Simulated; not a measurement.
**Geometry relaxation, with input and output: CrNiSi (part 1 of 2)**

The run: geometry relaxation of CrNiSi (12 atoms in the cell). Method and program: DFT PBE, scalar-relativistic, plane waves, PAW.

The structure was made by a generator, so it may or may not be a known phase. The run did not end well. Figures and captions count atoms from 1; the log counts them from 0 in places.

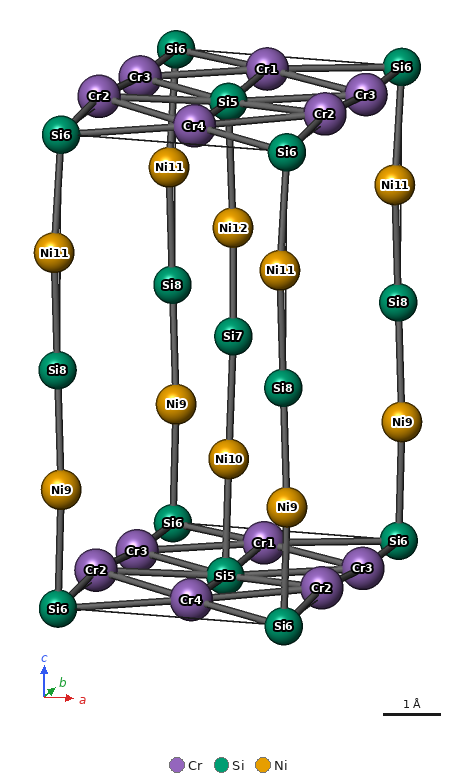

The input geometry (ball-and-stick view of the cell of the calculation, seen slightly off an axis; atoms are numbered from 1 in the order of the input).

## Input file
```yaml
crystal:
  lattice:
    - [2.0614547823, -3.5837667886, 0.0221930391]
    - [-6.0373834879, -3.4989073501, -0.0783615901]
    - [-0.1061855899, -0.0071835536, -8.4914180529]
  atoms:
    - { symbol: Cr, position: [0.4943993572, 0.823915504, 0.0069905224] }
    - { symbol: Cr, position: [-0.0051569192, 0.3425299017, 0.0174748275] }
    - { symbol: Cr, position: [0.0123387809, 0.6656708967, 0.0006958091] }
    - { symbol: Cr, position: [0.5038088242, 0.172209818, 0.0050099985] }
    - { symbol: Si, position: [0.488535536, 0.4976244952, -0.0038912725] }
    - { symbol: Si, position: [0.9962829956, 1.0095449756, -0.0035217159] }
    - { symbol: Si, position: [0.5155808131, 0.5012219178, 0.5018304017] }
    - { symbol: Si, position: [-0.0106181769, 0.0053222793, 0.5000837224] }
    - { symbol: Ni, position: [0.0151765504, 0.992884054, 0.2510221627] }
    - { symbol: Ni, position: [0.5001715657, 0.4983055661, 0.242869127] }
    - { symbol: Ni, position: [0.9807194941, 0.9856720856, 0.7512962312] }
    - { symbol: Ni, position: [0.5087611789, 0.505098506, 0.7301401859] }
basis:
  ecutwfc: 420
kpoints:
  mp_grid: { grid: [6, 4, 4] }
hamiltonian:
  xc: pbe
scf:
  occupations: { method: gaussian, width: 0.2 }
  lower_state_search: "off"
output:
  forces: true
  stress: true
  eigenvalues: true
relax:
  adjacent_minimum: "off"
  f_tol: 0.025
  max_steps: 60
  cell: { stress_tol: 0.25 }
```

Hardware: 1 thread of Intel Xeon @ 2.50GHz (Skylake/Cascade Lake), 32 GiB of memory available, shared host.

Launched with:
```bash
dft run input.yaml --threads 1 --pin off --max-ram 2560MiB --backend cpu --events-out ev --progress --plain --runs-dir out
```

## Output
```
Engine: dft, x86_64-unknown-linux-gnu
Pseudopotentials: kind: paw
Pseudopotential: Cr, paw, valence charge 14, recommended cutoff 420 eV (normal), Cr.paw
Pseudopotential: Si, paw, valence charge 4, recommended cutoff 420 eV (normal), Si.paw
Pseudopotential: Ni, paw, valence charge 18, recommended cutoff 420 eV (normal), Ni.paw
Functional definition: PBE
  parameter kappa = 0.804
  parameter beta = 0.06672455060314922
  exchange = pbe_x(kappa = kappa, mu = beta*pi^2/3)
  correlation = pbe_c(beta = beta)
Crystal: 12 atoms, lattice volume = 244.934 Å³
Basis set: ecut = 420 eV, 4775 PW (Γ), exchange–correlation on 60×96×120 points (8 copies of the dense FFT grid, shifted against one another)
Bands: 87, of which v1, the nominal top of the filled ones, is band 72 counted from 1 (71 counted from 0)
Symmetry: 1 space group operations
Space group: P1 (ITA 1), of the structure as read, at distance tolerance 6.3e-5 Å
k-points: 52 of 96 (time reversal used)
Non-local potential: Cr, projectors of the file, l = 0: 3, l = 1: 2, l = 2: 3, l = 3: 1
Non-local potential: Si, projectors of the file, l = 0: 2, l = 1: 2, l = 2: 2
Non-local potential: Ni, projectors of the file, l = 0: 3, l = 1: 2, l = 2: 3, l = 3: 1
PAW form: soft (Blöchl's): semilocal exchange-correlation on the pseudo side does not see the compensation charge
PAW one-centre angular grid: Cr, 590 points (default); XC on 64 Gauss nodes
PAW one-centre angular grid: Si, 110 points (default); XC on 64 Gauss nodes
PAW one-centre angular grid: Ni, 590 points (default); XC on 64 Gauss nodes
Initial density: superposition of atomic densities (neutral atoms: chi_scale 0, normalization atom), corrected by the library's trained network
Initial wavefunctions: pseudopotential atomic-orbital guess
Functional: x = pbe(κ = 0.804, μ = 0.2195149727645171), c = pbe(β = 0.06672455060314922)
SCF iter   1: F=—  HF=-39401.109784 eV  |F-HF|=—  |Δ(HF+E_count)|=         —  Δρ=2.42e-2  dr2=3.41e0  ethr=1.77e-3  ⟨swp⟩=5.5  Hψ=16363  notcnv=0
preconditioner: auto → LDOS  [metal: Δε(μ)=0.012 eV  Ē_g=3.632 eV  σ=0.200 eV  W_gap=0.04  n_scr=72 (ndim 8)  ℏωp=21.2 eV  f_vac=0.089  D(μ)=11.90/eV (n_scr^D=104)  β→1.0]
SCF iter   2: F=—  HF=-39400.974346 eV  |F-HF|=—  |Δ(HF+E_count)|=   1.35e-1  Δρ=1.01e-2  dr2=2.94e-1  ethr=1.77e-3  ⟨swp⟩=1.9  Hψ=5538  notcnv=0  defer=37
SCF iter   3: F=—  HF=-39400.985705 eV  |F-HF|=—  |Δ(HF+E_count)|=   1.14e-2  Δρ=8.31e-3  dr2=1.45e-1  ethr=2.04e-4  ⟨swp⟩=2.0  Hψ=6204  notcnv=0  defer=37
SCF iter   4: F=—  HF=-39400.978401 eV  |F-HF|=—  |Δ(HF+E_count)|=   7.30e-3  Δρ=1.80e-3  dr2=6.45e-3  ethr=1.00e-4  ⟨swp⟩=2.0  Hψ=5221  notcnv=0  defer=37
SCF iter   5: F=—  HF=-39400.978377 eV  |F-HF|=—  |Δ(HF+E_count)|=   2.38e-5  Δρ=5.21e-4  dr2=6.43e-4  ethr=4.48e-6  ⟨swp⟩=2.0  Hψ=5601  notcnv=0  defer=37
SCF iter   6: F=—  HF=-39400.978559 eV  |F-HF|=—  |Δ(HF+E_count)|=   1.82e-4  Δρ=5.01e-4  dr2=5.29e-4  ethr=4.46e-7  ⟨swp⟩=2.0  Hψ=7013  notcnv=0  defer=37
SCF iter   7: F=—  HF=-39400.978561 eV  |F-HF|=—  |Δ(HF+E_count)|=   2.12e-6  Δρ=1.82e-4  dr2=7.90e-5  ethr=3.68e-7  ⟨swp⟩=1.0  Hψ=4402  notcnv=0  defer=37
SCF iter   8: F=—  HF=-39400.978739 eV  |F-HF|=—  |Δ(HF+E_count)|=   1.78e-4  Δρ=9.86e-5  dr2=2.15e-5  ethr=5.49e-8  ⟨swp⟩=1.0  Hψ=4532  notcnv=0  defer=1
SCF iter   9: F=—  HF=-39400.978739 eV  |F-HF|=—  |Δ(HF+E_count)|=   1.80e-8  Δρ=1.79e-5  dr2=9.27e-7  ethr=1.49e-8  ⟨swp⟩=1.3  Hψ=4436  notcnv=0  defer=1
SCF iter  10: F=—  HF=-39400.978739 eV  |F-HF|=—  |Δ(HF+E_count)|=   1.14e-7  Δρ=6.35e-6  dr2=1.16e-7  ethr=6.44e-10  ⟨swp⟩=1.8  Hψ=4616  notcnv=0  defer=1
SCF iter  11: F=—  HF=-39400.978739 eV  |F-HF|=—  |Δ(HF+E_count)|=   6.75e-8  Δρ=9.84e-6  dr2=2.15e-7  ethr=6.94e-11  ⟨swp⟩=9.4  Hψ=18634  notcnv=0
SCF iter  12: F=-39400.978739 eV  HF=-39400.978739 eV  |F-HF|=2.94e-8  |Δ(HF+E_count)|=   4.85e-9  Δρ=3.68e-6  dr2=3.28e-8  ethr=6.94e-11  ⟨swp⟩=2.0  Hψ=12808  notcnv=0
SCF 1 converged in 12 iterations: F = -39400.978739 eV  dr2 = 3.28e-8
  greatest PAW one-centre occupation: 1.001 electrons in one spin orbital (limit 2), on the Ni atom at site 11 (counted from 0), in its partial waves of l = 1
relax step   1: F+E_penalty+E_count = -39400.97873924 eV  Δ(F+E_penalty+E_count) = +0.000e0 eV  max|allowed force component| = 3.147e0 eV/Å  Δτ_max = 0.0000 Å  P = +0.479 GPa  Ω = 244.934 Å³  (12 SCF iters, dr2 threshold 1.00e-7 eV, accepted)
Crystal: 12 atoms, lattice volume = 243.299 Å³
Basis set: ecut = 420 eV, 4745 PW (Γ), exchange–correlation on 60×96×120 points (8 copies of the dense FFT grid, shifted against one another)
Initial density: handed on by an earlier stage of this run
Initial wavefunctions: those handed on with the density
iter 1 solved again at ethr=3.70e-4 eV; its pass at ethr=3.10e-3 eV (dr2=5.33e-1 eV) is discarded
SCF iter   1: F=—  HF=-39401.661142 eV  |F-HF|=—  |Δ(HF+E_count)|=         —  Δρ=1.61e-2  dr2=5.37e-1  ethr=3.70e-4  ⟨swp⟩=1.0  Hψ=19149  notcnv=0
preconditioner: auto → LDOS  [metal: Δε(μ)=0.004 eV  Ē_g=3.687 eV  σ=0.200 eV  W_gap=0.01  n_scr=72 (ndim 8)  ℏωp=21.3 eV  f_vac=0.099  D(μ)=11.94/eV (n_scr^D=104)  β→1.0]
SCF iter   2: F=—  HF=-39401.680228 eV  |F-HF|=—  |Δ(HF+E_count)|=   1.91e-2  Δρ=1.56e-2  dr2=6.53e-1  ethr=3.70e-4  ⟨swp⟩=2.0  Hψ=8319  notcnv=0  defer=1
SCF iter   3: F=—  HF=-39401.592855 eV  |F-HF|=—  |Δ(HF+E_count)|=   8.74e-2  Δρ=4.70e-3  dr2=3.96e-2  ethr=3.70e-4  ⟨swp⟩=2.0  Hψ=7203  notcnv=0  defer=6
SCF iter   4: F=—  HF=-39401.592311 eV  |F-HF|=—  |Δ(HF+E_count)|=   5.45e-4  Δρ=3.56e-3  dr2=2.66e-2  ethr=2.75e-5  ⟨swp⟩=2.0  Hψ=6641  notcnv=0  defer=6
SCF iter   5: F=—  HF=-39401.591591 eV  |F-HF|=—  |Δ(HF+E_count)|=   7.20e-4  Δρ=2.02e-3  dr2=9.13e-3  ethr=1.85e-5  ⟨swp⟩=1.0  Hψ=4360  notcnv=0  defer=6
SCF iter   6: F=—  HF=-39401.591188 eV  |F-HF|=—  |Δ(HF+E_count)|=   4.03e-4  Δρ=8.06e-4  dr2=1.53e-3  ethr=6.34e-6  ⟨swp⟩=1.0  Hψ=4360  notcnv=0  defer=6
SCF iter   7: F=—  HF=-39401.591161 eV  |F-HF|=—  |Δ(HF+E_count)|=   2.75e-5  Δρ=1.97e-4  dr2=1.00e-4  ethr=1.07e-6  ⟨swp⟩=1.1  Hψ=4365  notcnv=0  defer=6
SCF iter   8: F=—  HF=-39401.591344 eV  |F-HF|=—  |Δ(HF+E_count)|=   1.83e-4  Δρ=5.57e-5  dr2=4.38e-6  ethr=6.95e-8  ⟨swp⟩=2.0  Hψ=4725  notcnv=0  defer=11
SCF iter   9: F=—  HF=-39401.591346 eV  |F-HF|=—  |Δ(HF+E_count)|=   1.51e-6  Δρ=3.12e-5  dr2=2.09e-6  ethr=8.33e-10  ⟨swp⟩=8.4  Hψ=19404  notcnv=0
SCF iter  10: F=-39401.591345 eV  HF=-39401.591346 eV  |F-HF|=8.58e-7  |Δ(HF+E_count)|=   3.79e-7  Δρ=2.06e-5  dr2=9.94e-7  ethr=8.33e-10  ⟨swp⟩=3.3  Hψ=12769  notcnv=0
SCF 2 converged in 10 iterations: F = -39401.591345 eV  dr2 = 9.94e-7
relax step   2: F+E_penalty+E_count = -39401.59134521 eV  Δ(F+E_penalty+E_count) = -6.126e-1 eV  max|allowed force component| = 1.253e0 eV/Å  Δτ_max = 0.1734 Å  P = +0.019 GPa  Ω = 243.299 Å³  energy of the carried Pulay correction = +3.642e-4 eV  (10 SCF iters, dr2 threshold 1.20e-6 eV, accepted)
Crystal: 12 atoms, lattice volume = 241.472 Å³
Basis set: ecut = 420 eV, 4733 PW (Γ), exchange–correlation on 60×96×120 points (8 copies of the dense FFT grid, shifted against one another)
iter 1 solved again at ethr=3.70e-4 eV; its pass at ethr=3.10e-3 eV (dr2=5.33e-1 eV) is discarded
SCF iter   1: F=—  HF=-39402.235954 eV  |F-HF|=—  |Δ(HF+E_count)|=         —  Δρ=1.65e-2  dr2=5.34e-1  ethr=3.70e-4  ⟨swp⟩=1.0  Hψ=21559  notcnv=0
preconditioner: auto → LDOS  [metal: Δε(μ)=0.006 eV  Ē_g=3.727 eV  σ=0.200 eV  W_gap=0.02  n_scr=68 (ndim 8)  ℏωp=21.4 eV  f_vac=0.105  D(μ)=11.44/eV (n_scr^D=102)  β→1.0]
SCF iter   2: F=—  HF=-39402.259339 eV  |F-HF|=—  |Δ(HF+E_count)|=   2.34e-2  Δρ=1.44e-2  dr2=5.98e-1  ethr=3.70e-4  ⟨swp⟩=2.2  Hψ=8328  notcnv=0  defer=1
SCF iter   3: F=—  HF=-39402.167285 eV  |F-HF|=—  |Δ(HF+E_count)|=   9.21e-2  Δρ=4.41e-3  dr2=3.45e-2  ethr=3.70e-4  ⟨swp⟩=2.0  Hψ=7221  notcnv=0  defer=13
SCF iter   4: F=—  HF=-39402.166796 eV  |F-HF|=—  |Δ(HF+E_count)|=   4.90e-4  Δρ=3.05e-3  dr2=1.85e-2  ethr=2.40e-5  ⟨swp⟩=2.0  Hψ=8298  notcnv=0  defer=13
SCF iter   5: F=—  HF=-39402.166196 eV  |F-HF|=—  |Δ(HF+E_count)|=   6.00e-4  Δρ=1.55e-3  dr2=5.30e-3  ethr=1.29e-5  ⟨swp⟩=1.0  Hψ=4345  notcnv=0  defer=13
SCF iter   6: F=—  HF=-39402.165975 eV  |F-HF|=—  |Δ(HF+E_count)|=   2.20e-4  Δρ=6.66e-4  dr2=1.02e-3  ethr=3.68e-6  ⟨swp⟩=1.2  Hψ=4355  notcnv=0  defer=13
SCF iter   7: F=—  HF=-39402.166166 eV  |F-HF|=—  |Δ(HF+E_count)|=   1.90e-4  Δρ=1.59e-4  dr2=6.33e-5  ethr=7.10e-7  ⟨swp⟩=1.3  Hψ=4365  notcnv=0  defer=16
SCF iter   8: F=—  HF=-39402.166169 eV  |F-HF|=—  |Δ(HF+E_count)|=   3.42e-6  Δρ=5.16e-5  dr2=4.87e-6  ethr=4.40e-8  ⟨swp⟩=1.9  Hψ=4852  notcnv=0  defer=16
SCF iter   9: F=-39402.166170 eV  HF=-39402.166170 eV  |F-HF|=8.25e-8  |Δ(HF+E_count)|=   5.27e-7  Δρ=1.35e-5  dr2=3.02e-7  ethr=8.33e-10  ⟨swp⟩=9.2  Hψ=19921  notcnv=0
SCF 3 converged in 9 iterations: F = -39402.166170 eV  dr2 = 3.02e-7
relax step   3: F+E_penalty+E_count = -39402.16616976 eV  Δ(F+E_penalty+E_count) = -5.748e-1 eV  max|allowed force component| = 8.980e-1 eV/Å  Δτ_max = 0.1947 Å  P = -0.137 GPa  Ω = 241.472 Å³  energy of the carried Pulay correction = +7.740e-4 eV  (9 SCF iters, dr2 threshold 1.20e-6 eV, accepted)
Crystal: 12 atoms, lattice volume = 239.567 Å³
Basis set: ecut = 420 eV, 4685 PW (Γ), exchange–correlation on 60×96×120 points (8 copies of the dense FFT grid, shifted against one another)
iter 1 solved again at ethr=3.39e-4 eV; its pass at ethr=3.10e-3 eV (dr2=4.88e-1 eV) is discarded
SCF iter   1: F=—  HF=-39402.837915 eV  |F-HF|=—  |Δ(HF+E_count)|=         —  Δρ=1.61e-2  dr2=4.89e-1  ethr=3.39e-4  ⟨swp⟩=1.0  Hψ=22332  notcnv=0
preconditioner: auto → LDOS  [metal: Δε(μ)=0.012 eV  Ē_g=3.780 eV  σ=0.200 eV  W_gap=0.03  n_scr=68 (ndim 8)  ℏωp=21.5 eV  f_vac=0.118  D(μ)=11.28/eV (n_scr^D=100)  β→1.0]
SCF iter   2: F=—  HF=-39402.866527 eV  |F-HF|=—  |Δ(HF+E_count)|=   2.86e-2  Δρ=1.26e-2  dr2=5.49e-1  ethr=3.39e-4  ⟨swp⟩=2.2  Hψ=8224  notcnv=0
SCF iter   3: F=—  HF=-39402.768836 eV  |F-HF|=—  |Δ(HF+E_count)|=   9.77e-2  Δρ=3.45e-3  dr2=2.09e-2  ethr=3.39e-4  ⟨swp⟩=2.0  Hψ=7193  notcnv=0  defer=11
SCF iter   4: F=—  HF=-39402.768971 eV  |F-HF|=—  |Δ(HF+E_count)|=   1.35e-4  Δρ=2.90e-3  dr2=1.63e-2  ethr=1.45e-5  ⟨swp⟩=2.0  Hψ=8818  notcnv=0  defer=11
SCF iter   5: F=—  HF=-39402.768368 eV  |F-HF|=—  |Δ(HF+E_count)|=   6.03e-4  Δρ=1.36e-3  dr2=4.05e-3  ethr=1.13e-5  ⟨swp⟩=1.0  Hψ=4342  notcnv=0  defer=11
SCF iter   6: F=—  HF=-39402.768184 eV  |F-HF|=—  |Δ(HF+E_count)|=   1.84e-4  Δρ=6.52e-4  dr2=9.62e-4  ethr=2.82e-6  ⟨swp⟩=1.0  Hψ=4342  notcnv=0  defer=11
SCF iter   7: F=—  HF=-39402.768314 eV  |F-HF|=—  |Δ(HF+E_count)|=   1.30e-4  Δρ=1.49e-4  dr2=5.13e-5  ethr=6.68e-7  ⟨swp⟩=1.0  Hψ=4342  notcnv=0  defer=11
SCF iter   8: F=—  HF=-39402.768317 eV  |F-HF|=—  |Δ(HF+E_count)|=   3.63e-6  Δρ=4.28e-5  dr2=3.74e-6  ethr=3.57e-8  ⟨swp⟩=1.0  Hψ=4342  notcnv=0  defer=11
SCF iter   9: F=-39402.768317 eV  HF=-39402.768318 eV  |F-HF|=7.15e-7  |Δ(HF+E_count)|=   7.45e-7  Δρ=2.36e-5  dr2=1.14e-6  ethr=8.33e-10  ⟨swp⟩=9.7  Hψ=22917  notcnv=0
SCF 4 converged in 9 iterations: F = -39402.768317 eV  dr2 = 1.14e-6
relax step   4: F+E_penalty+E_count = -39402.76831739 eV  Δ(F+E_penalty+E_count) = -6.021e-1 eV  max|allowed force component| = 1.510e0 eV/Å  Δτ_max = 0.1949 Å  P = -0.086 GPa  Ω = 239.567 Å³  energy of the carried Pulay correction = +1.205e-3 eV  (9 SCF iters, dr2 threshold 1.20e-6 eV, accepted)
Crystal: 12 atoms, lattice volume = 237.412 Å³
Basis set: ecut = 420 eV, 4643 PW (Γ), exchange–correlation on 60×96×120 points (8 copies of the dense FFT grid, shifted against one another)
iter 1 solved again at ethr=3.63e-4 eV; its pass at ethr=3.10e-3 eV (dr2=5.23e-1 eV) is discarded
SCF iter   1: F=—  HF=-39403.450234 eV  |F-HF|=—  |Δ(HF+E_count)|=         —  Δρ=1.63e-2  dr2=5.23e-1  ethr=3.63e-4  ⟨swp⟩=1.0  Hψ=22030  notcnv=0
preconditioner: auto → LDOS  [metal: Δε(μ)=0.011 eV  Ē_g=3.855 eV  σ=0.200 eV  W_gap=0.03  n_scr=66 (ndim 8)  ℏωp=21.6 eV  f_vac=0.137  D(μ)=11.48/eV (n_scr^D=104)  β→1.0]
SCF iter   2: F=—  HF=-39403.489620 eV  |F-HF|=—  |Δ(HF+E_count)|=   3.94e-2  Δρ=1.35e-2  dr2=6.92e-1  ethr=3.63e-4  ⟨swp⟩=2.4  Hψ=8254  notcnv=0
SCF iter   3: F=—  HF=-39403.366783 eV  |F-HF|=—  |Δ(HF+E_count)|=   1.23e-1  Δρ=3.01e-3  dr2=1.73e-2  ethr=3.63e-4  ⟨swp⟩=2.0  Hψ=7250  notcnv=0  defer=39
SCF iter   4: F=—  HF=-39403.367760 eV  |F-HF|=—  |Δ(HF+E_count)|=   9.77e-4  Δρ=3.04e-3  dr2=1.82e-2  ethr=1.20e-5  ⟨swp⟩=2.0  Hψ=8585  notcnv=0  defer=39
```

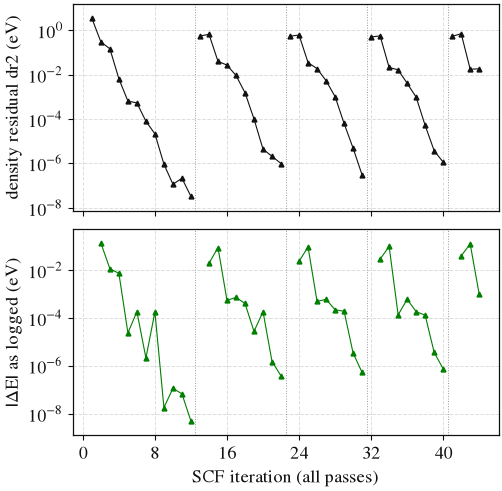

Convergence of the self-consistent field: density residual dr2 and size of the energy change against the SCF iteration. Dotted lines part the SCF passes that the log prints in full.

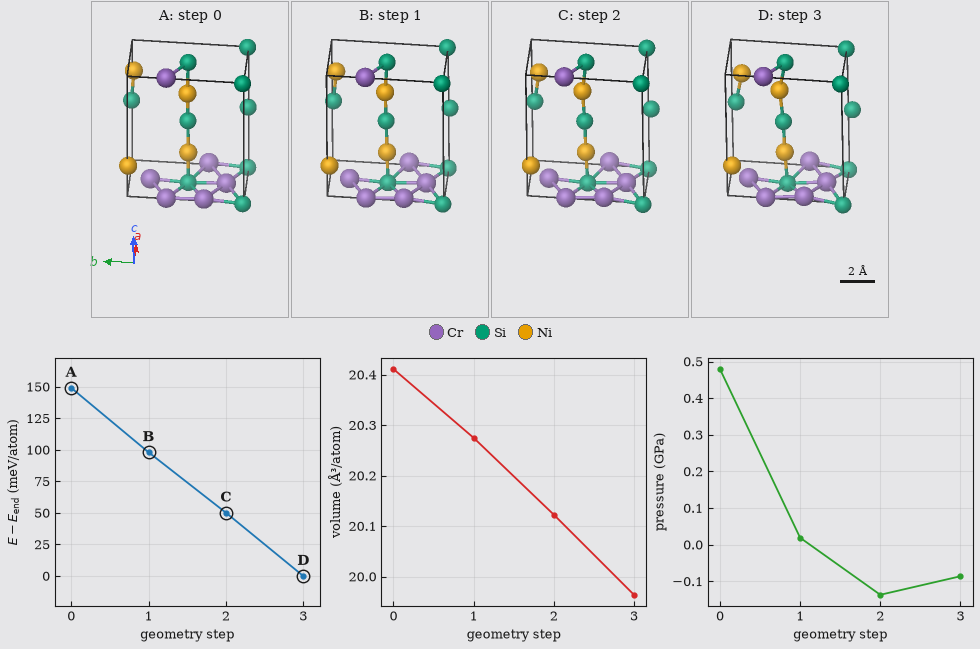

Frames of the relaxation (ball-and-stick view of the cell of the calculation, seen at an oblique angle) above the curves, on which the letters mark them (the first geometry is step 0 here and step 1 in the log).

Cost: the PBE cell relaxation behind this (12 atoms in its input) was stopped at its time limit after 9.4 min of wall time on one thread of Intel Xeon Platinum 8259CL (Skylake/Cascade Lake). The machine was shared, and the program was a development build.
